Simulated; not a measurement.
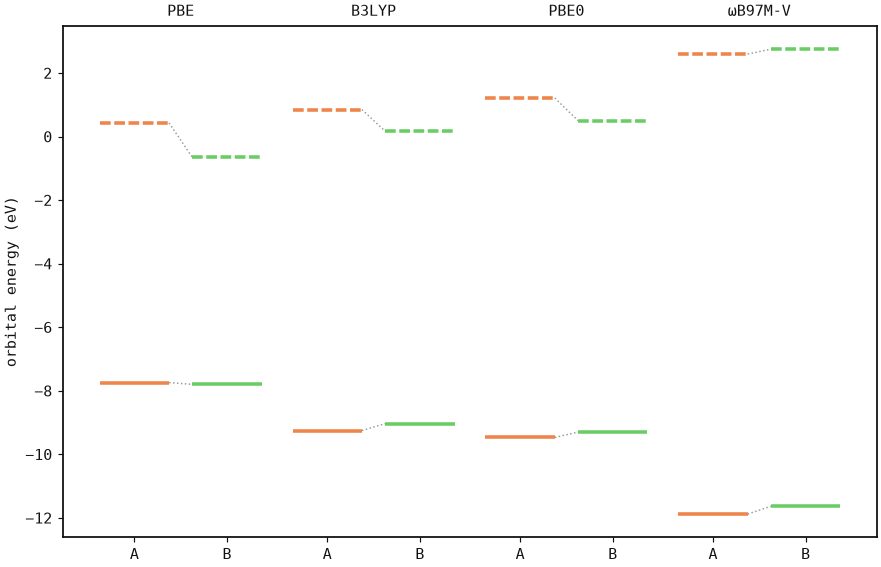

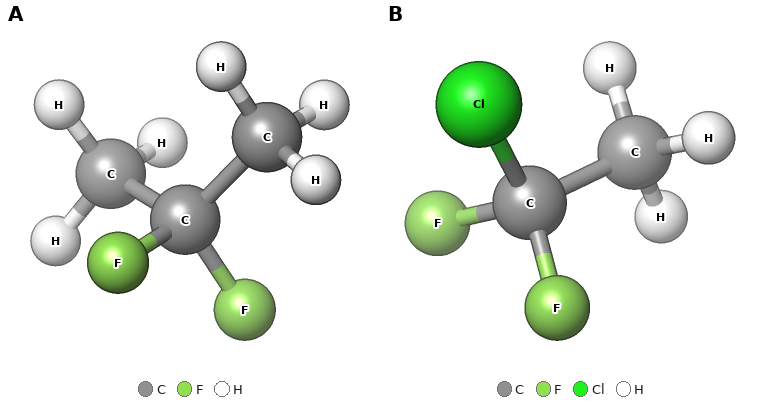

One change: A, C₃H₆F₂ (SMILES CC(C)(F)F), becomes B, C₂H₃ClF₂ (SMILES CC(F)(F)Cl). CH₃ on C is replaced by Cl. HOMO (solid) and LUMO (dashed) computed in def2-TZVPP at PBE0-D4/def2-TZVP geometries, both minima by their frequencies, gas phase. Empty levels above zero depend strongly on the basis.

What does the change do to HOMO and LUMO?

Answer. PBE: the HOMO falls by 0.06 eV, the LUMO falls by 1.08 eV, and the separation goes from 8.17 to 7.15 eV. B3LYP: the HOMO rises by 0.22 eV, the LUMO falls by 0.68 eV, and the separation goes from 10.10 to 9.20 eV. PBE0: the HOMO rises by 0.17 eV, the LUMO falls by 0.71 eV, and the separation goes from 10.68 to 9.81 eV. ωB97M-V: the HOMO rises by 0.25 eV, the LUMO rises by 0.15 eV, and the separation goes from 14.48 to 14.39 eV.

Do the functionals agree on the effect?

Answer. Not on every direction; the HOMO shift lies between −0.06 and 0.25 eV and the LUMO shift between −1.08 and 0.15 eV, while the separations themselves differ by up to 7.2 eV between functionals.
